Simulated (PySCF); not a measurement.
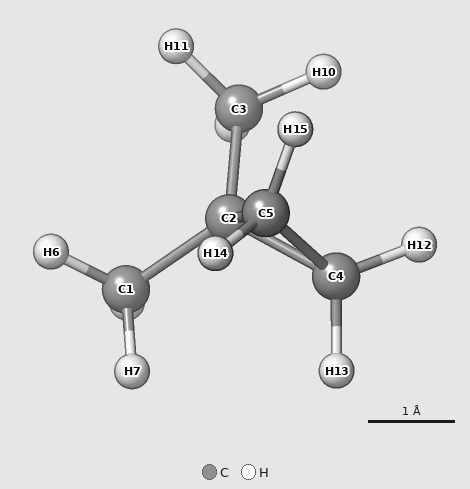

Fig. 1: The structure (ball-and-stick view, seen at a tilt; atoms are numbered from 1 in the order of the input). Bond lengths as drawn: C–C 1.46 to 1.52 Å and C–H 1.04 to 1.11 Å.

**Run report: C5H10, NMR shielding calculation**

The run: NMR shielding calculation of C5H10 (Cyclopropane, 1,1-dimethyl-), SMILES CC1(C)CC1. Method and program: GIAO PBE0/pcSseg-1 NMR shielding, non-relativistic, gas phase (PySCF 2.14.0).

The geometry comes from this level: GFN2-xTB, MD frame at 7297.5 fs, 150 K. Figures and captions count atoms from 1; the log counts them from 0 in places.

**The input**
```
{"job": {"kind": "nmr", "xc": "PBE0", "basis": "pcSseg-1", "pop": false}, "charge": 0, "multiplicity": 1}
C     -2.182389    -2.230231    -0.468110
C     -2.890848    -0.936065    -0.093752
C     -1.997581     0.003947     0.636307
C     -4.298894    -0.972099     0.300825
C     -3.871431    -0.305414    -0.987573
H     -1.520499    -2.050241    -1.251251
H     -2.916804    -2.905043    -0.848006
H     -1.729659    -2.684140     0.403257
H     -1.484756    -0.517692     1.472123
H     -2.651842     0.821948     1.001034
H     -1.248193     0.454453     0.038704
H     -4.664898    -0.396088     1.144052
H     -4.861808    -1.909666     0.186520
H     -4.049734    -0.696100    -1.974380
H     -3.821724     0.773511    -1.002560
```

The first line tells a small driver script what to run in PySCF; the rest is the geometry in Å.

Run on 1 CPU thread, shared host.

Launched with:
```bash
OMP_NUM_THREADS=1 python <driver script> task.json out
```

**Log**
```
coarse grid: 11632 points
cycle   1  E = -196.1683454780  dE =  6.373e-01  |g| = 4.100e-01  |ddm| = 3.236e+00
cycle   2  E = -196.1585372675  dE =  9.808e-03  |g| = 4.646e-01  |ddm| = 8.086e-01
cycle   3  E = -196.2153905410  dE = -5.685e-02  |g| = 4.017e-02  |ddm| = 4.621e-01
cycle   4  E = -196.2156606491  dE = -2.701e-04  |g| = 1.974e-02  |ddm| = 4.962e-02
cycle   5  E = -196.2157476919  dE = -8.704e-05  |g| = 1.879e-03  |ddm| = 1.601e-02
cycle   6  E = -196.2157483507  dE = -6.588e-07  |g| = 5.711e-04  |ddm| = 2.181e-03
final grid: 109760 points
cycle   7  E = -196.2462426450  dE = -3.910e-05  |g| = 8.437e-03  |ddm| = 3.173e-02
cycle   8  E = -196.2462357216  dE =  6.923e-06  |g| = 9.966e-03  |ddm| = 1.725e-02
cycle   9  E = -196.2462613108  dE = -2.559e-05  |g| = 6.959e-04  |ddm| = 9.570e-03
cycle  10  E = -196.2462614122  dE = -1.014e-07  |g| = 1.708e-04  |ddm| = 7.105e-04
cycle  11  E = -196.2462614186  dE = -6.439e-09  |g| = 2.431e-05  |ddm| = 1.402e-04
cycle  12  E = -196.2462614187  dE = -9.493e-11  |g| = 1.179e-05  |ddm| = 3.353e-05
```

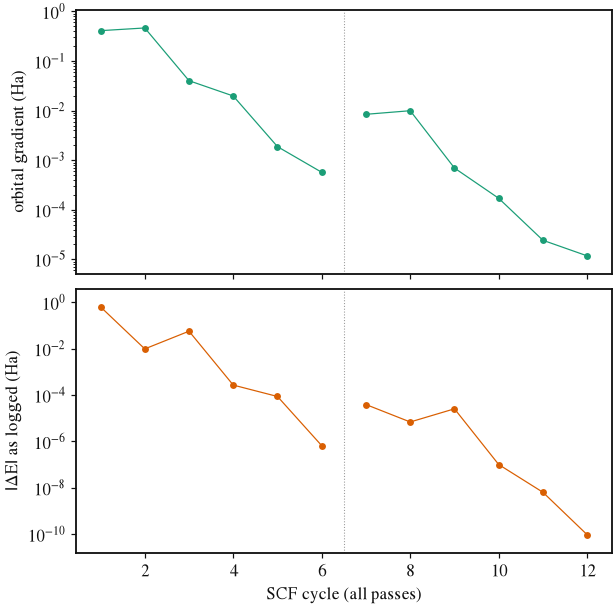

Fig. 2: Convergence of the self-consistent field: orbital gradient and size of the energy change against the SCF cycle. The dotted line marks the change from a coarse to the final integration grid. The first 6 cycles use a coarse grid, the final grid takes over at cycle 7, and the field converges after 12 cycles in all.

```
converged SCF energy = -196.2462614187

GIAO shielding tensors (ppm)
atom      isotropic    diamagn.    paramagn.     s11        s22        s33       span
  0 C      163.907     241.821     -77.914    141.200    156.965    193.556     52.357
  1 C      174.938     239.167     -64.229    149.556    166.977    208.281     58.725
  2 C      154.583     247.425     -92.841    128.288    148.451    187.011     58.723
  3 C      167.262     258.903     -91.641    124.767    174.802    202.217     77.450
  4 C      175.566     256.115     -80.549    142.037    175.222    209.440     67.403
  5 H       31.367      32.520      -1.153     26.908     28.828     38.365     11.457
  6 H       31.966      30.496       1.470     26.898     29.916     39.083     12.185
  7 H       30.535      29.656       0.879     26.421     27.914     37.270     10.849
  8 H       29.811      31.763      -1.952     25.650     27.179     36.605     10.956
  9 H       31.054      32.462      -1.408     26.111     28.964     38.088     11.978
 10 H       30.727      34.780      -4.053     26.924     28.083     37.175     10.251
 11 H       31.193      31.317      -0.124     25.449     28.405     39.724     14.275
 12 H       30.966      30.525       0.441     25.205     27.983     39.711     14.506
 13 H       31.362      31.298       0.065     25.673     28.296     40.117     14.444
 14 H       31.899      31.927      -0.028     25.613     29.471     40.612     14.999
```

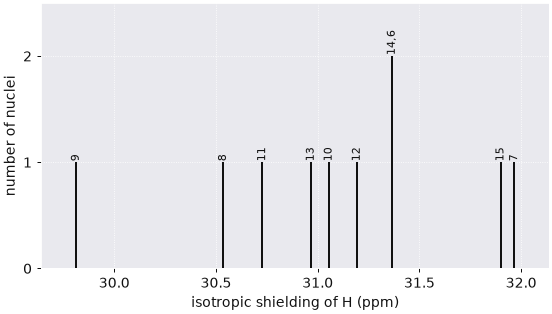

Fig. 3: Isotropic shieldings of the hydrogen nuclei in this fixed geometry, labelled by atom number; shielding grows to the right, so chemical shift grows to the left. The least shielded is H9 (29.8 ppm), the most shielded H7 (32.0 ppm).

**Summary**

```csv
quantity,value
outcome,converged
total energy,−196.246261 hartree
HOMO,−7.86 eV
LUMO,1.58 eV
dipole moment,0.27 D
"isotropic shielding, C",154.6 to 175.6 ppm
"isotropic shielding, H",29.8 to 32.0 ppm
wall time,10 s
peak memory,0.68 GiB
```

Hardware: one thread of Arm Neoverse V1. The machine was shared with other jobs.
